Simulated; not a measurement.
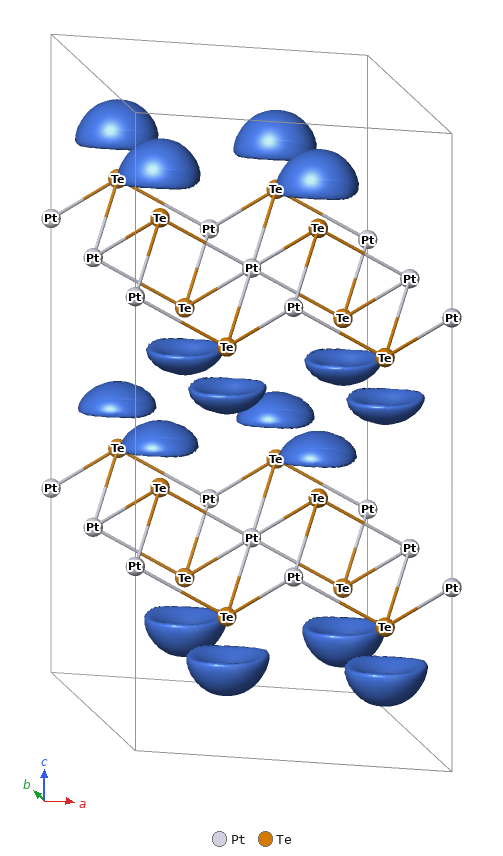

Figure 1: Te2Pt (slab). Isosurface of the electron localisation function at 0.75 (blue), seen slightly off an axis. Only the valence region is drawn (cores and ρ < 0.01 e/Å³ removed). Sticks mark near contacts.

A point of a scan over the structure, not its minimum; PAW files of the earlier set (soft_1).

Computed with an electronic-structure code, DFT PBE+D3(BJ), scalar-relativistic, plane waves, PAW.

Core electrons are frozen (PAW), and the valence fields are smoothed inside the atomic spheres.

Input file:

```
crystal:
  lattice:
    - [3.9737190961, 0.0, 0.0]
    - [-1.9868595481, 3.4413416847, 0.0]
    - [0.0, 0.0, 23.1325104384]
  atoms:
    - { symbol: Pt, position: [0.0, 0.0, 0.2554036504] }
    - { symbol: Te, position: [0.3333333333, 0.6666666667, 0.3162758853] }
    - { symbol: Te, position: [0.6666666667, 0.3333333333, 0.1945314155] }
    - { symbol: Pt, position: [0.0, 0.0, 0.5470388898] }
    - { symbol: Te, position: [0.3333333333, 0.6666666667, 0.6079111247] }
    - { symbol: Te, position: [0.6666666667, 0.3333333333, 0.4861666549] }
basis:
  ecutwfc: 420
kpoints:
  mp_grid: { grid: [9, 9, 1] }
hamiltonian:
  xc: pbe
  pseudopotentials: { kind: paw, paw: { folder: soft_1 } }
  dispersion: d3bj
scf:
  occupations: { method: gaussian, width: 0.05 }
output:
  forces: true
  eigenvalues: true
  write_density: true
  write_potential: true
  elf: true
  volumetric_format: npy
efield:
  axis: 3
  dipole_correction: true
  ramp_width: 0.04
```

Command:

```sh
dft run input.yaml --threads 2 --pin off --max-ram 6144MiB --backend cpu --events-out ev --progress --plain --runs-dir out
```

Identify the bonds, lone pairs and shells in this picture.

Answer. The surface consists of four lobes on Te, pointing away from the bonds (lone pairs), counted in one cell of 6 atoms. Counts are for one cell; the picture repeats the cell along the surface.

Values along the shortest contacts:
Te–Pt (2.69 Å): the ELF is about 0.55 at the midpoint.

Does the calculation make it a metal, or give it a gap?

Answer. It is gapped, with a Kohn–Sham gap of 0.55 eV on the k-point mesh (the band edges may lie off the mesh, which would make the gap smaller).

Cost: the PBE+D3(BJ) single point behind this (6 atoms in its input) took 5.5 s of wall time on 2 threads of AMD EPYC 9R45 (Zen 5), with a peak memory of 0.68 GiB. The host was shared, and the program was a development build.
